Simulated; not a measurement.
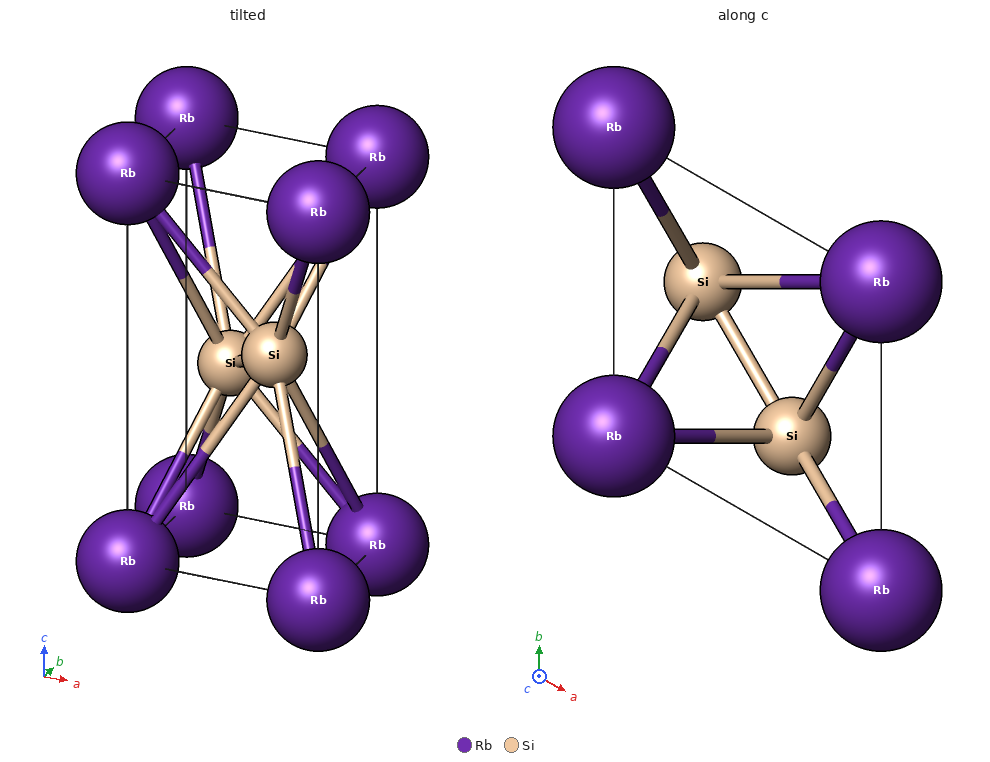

View slightly off an axis and along the c axis, drawn as a ball-and-stick model. The parallelepiped is the conventional unit cell.

RbSi2, space group P-3m1 (No. 164), a = 3.972 Å, b = 3.972 Å, c = 6.047 Å, α = 90.00°, β = 90.00°, γ = 120.00°. Its origin is a structure type filled with these elements by a generator (whether the compound takes this form wasn't checked). Earlier steps of the study may have refined or changed the cell and positions. A calculation with the program used it as input.

This one geometry was computed with an electronic-structure code (DFT, plane waves, PAW) at three levels of theory: PBE, r2SCAN and PBEsol.

### How does the band gap change with the level of theory?

All levels give a metal.

### Collect the results in a table.

| level | cutoff (eV) | k-mesh of the run's cell | gap (eV) | pressure (GPa) |
| --- | --- | --- | --- | --- |
| PBE | 420 | 12×12×8 | metal | 0.0 |
| r2SCAN | 500 | 12×12×8 | metal | -0.8 |
| PBEsol | 420 | 12×12×8 | metal | -1.4 |

Gaps are taken on the k-mesh, the band path or extra points of each run.

Wall times with 3 atoms in the input: PBEsol single point, 59 s; PBE single point, 67 s; r2SCAN single point, 93 s. They ran on one thread of AMD EPYC 7R43 (Zen 3). The times give a sense of scale, and aren't a controlled comparison. The hosts were shared, and the program was a development build.
